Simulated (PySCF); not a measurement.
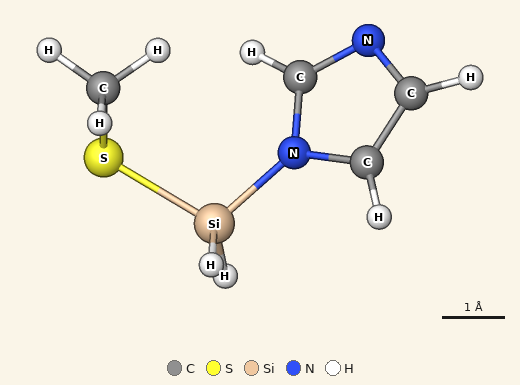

*The structure (ball-and-stick view, seen on its broad side).*

Bond lengths as drawn: C–C 1.36 Å, C–H 1.07 to 1.09 Å, C–N 1.29 to 1.38 Å, C–S 1.83 Å, H–Si 1.45 to 1.46 Å, N–Si 1.75 Å and S–Si 2.13 Å.

**C$_{4}$H$_{8}$N$_{2}$SSi: NMR shielding calculation**

The run: NMR shielding calculation of C$_{4}$H$_{8}$N$_{2}$SSi, SMILES CS[SiH2]n1ccnc1. Method and program: GIAO wB97X/def2-SVPD NMR shielding, non-relativistic, gas phase (PySCF 2.14.0).

Some settings of this run were made unusual or wrong on purpose. The geometry comes from this level: GFN2-xTB.

The input:
```
{"job": {"kind": "nmr", "xc": "wB97X", "basis": "def2-SVPD", "pop": true, "grid": 0, "scf": {"max_cycle": 82}}, "charge": 0, "multiplicity": 1}
C      2.506361     0.289918     0.589372
S      1.956119    -1.435999     0.816393
Si     0.341400    -1.531535    -0.577076
N     -0.794924    -0.262574    -0.175987
C     -1.674533     0.359984    -1.032309
C     -2.380712     1.254093    -0.293714
N     -1.968298     1.205118     1.006824
C     -1.041150     0.304051     1.045648
H      2.858200     0.429727    -0.428058
H      1.689081     0.969936     0.810985
H      3.320532     0.447911     1.288410
H      0.809880    -1.229633    -1.925031
H     -0.263423    -2.837811    -0.393010
H     -1.705338     0.106335    -2.071498
H     -3.153356     1.930114    -0.599772
H     -0.507437     0.009310     1.927410
```

The first line tells a small driver script what to run in PySCF; the rest is the geometry in Å.

Machine: 1 CPU thread, shared host.

Launch command:
```bash
OMP_NUM_THREADS=1 python <driver script> task.json out
```

Output:
```
final grid: 14680 points
cycle   1  E = -953.8115831087  dE =  1.577e+00  |g| = 4.715e-01  |ddm| = 6.393e+00
cycle   2  E = -953.8321315612  dE = -2.055e-02  |g| = 4.732e-01  |ddm| = 1.951e+00
cycle   3  E = -953.8816920040  dE = -4.956e-02  |g| = 7.791e-02  |ddm| = 1.125e+00
cycle   4  E = -953.8831051989  dE = -1.413e-03  |g| = 3.589e-02  |ddm| = 2.279e-01
cycle   5  E = -953.8834243718  dE = -3.192e-04  |g| = 8.067e-03  |ddm| = 7.006e-02
cycle   6  E = -953.8834435898  dE = -1.922e-05  |g| = 2.591e-03  |ddm| = 2.390e-02
cycle   7  E = -953.8834462083  dE = -2.619e-06  |g| = 8.866e-04  |ddm| = 1.217e-02
cycle   8  E = -953.8834465519  dE = -3.436e-07  |g| = 2.405e-04  |ddm| = 3.909e-03
cycle   9  E = -953.8834465788  dE = -2.684e-08  |g| = 8.464e-05  |ddm| = 9.780e-04
cycle  10  E = -953.8834465820  dE = -3.230e-09  |g| = 2.417e-05  |ddm| = 2.580e-04
cycle  11  E = -953.8834465824  dE = -4.434e-10  |g| = 8.986e-06  |ddm| = 1.347e-04
converged SCF energy = -953.8834465824

GIAO shielding tensors (ppm)
atom      isotropic    diamagn.    paramagn.     s11        s22        s33       span
  0 C      184.854     243.531     -58.676    177.273    178.350    198.941     21.668
  1 S      741.233    1058.858    -317.626    651.767    696.787    875.143    223.376
  2 Si     440.460     889.114    -448.654    394.113    453.248    474.020     79.907
  3 N      112.961     298.266    -185.305     24.266    107.306    207.310    183.044
  4 C       82.386     241.622    -159.236      1.089     91.099    154.971    153.882
  5 C       67.851     259.831    -191.980     -8.276     68.028    143.802    152.078
  6 N       -9.519     257.139    -266.659   -215.515    -76.992    263.949    479.465
  7 C       60.612     250.071    -189.459    -14.272     65.246    130.861    145.132
  8 H       29.936      30.346      -0.409     24.718     27.169     37.922     13.204
  9 H       29.836      35.128      -5.292     22.795     30.886     35.827     13.032
 10 H       29.898      27.301       2.598     24.401     26.740     38.554     14.153
 11 H       26.093      32.952      -6.859     20.997     25.626     31.655     10.659
 12 H       26.265      29.737      -3.472     22.366     24.301     32.127      9.762
 13 H       25.071      36.699     -11.628     22.079     24.878     28.255      6.177
 14 H       24.485      27.317      -2.832     21.616     24.744     27.093      5.477
 15 H       24.119      37.947     -13.827     19.164     24.306     28.889      9.725
```

What the run reported:

- outcome: converged
- total energy: −953.883447 hartree
- HOMO: −9.16 eV
- LUMO: 1.77 eV
- dipole moment: 3.18 D
- isotropic shielding, C: 60.6 to 184.9 ppm
- isotropic shielding, S: 741.2 ppm
- isotropic shielding, Si: 440.5 ppm
- isotropic shielding, N: −9.5 to 113.0 ppm
- isotropic shielding, H: 24.1 to 29.9 ppm
- wall time: 34 s
- peak memory: 1.1 GiB

What went wrong:

Some settings of this run were drawn to be unusual or wrong; see grid = 0. It converged; results that depend on the unusual settings are not reference values.

Hardware: one thread of Intel Xeon Platinum 8488C. The machine was shared with other jobs.
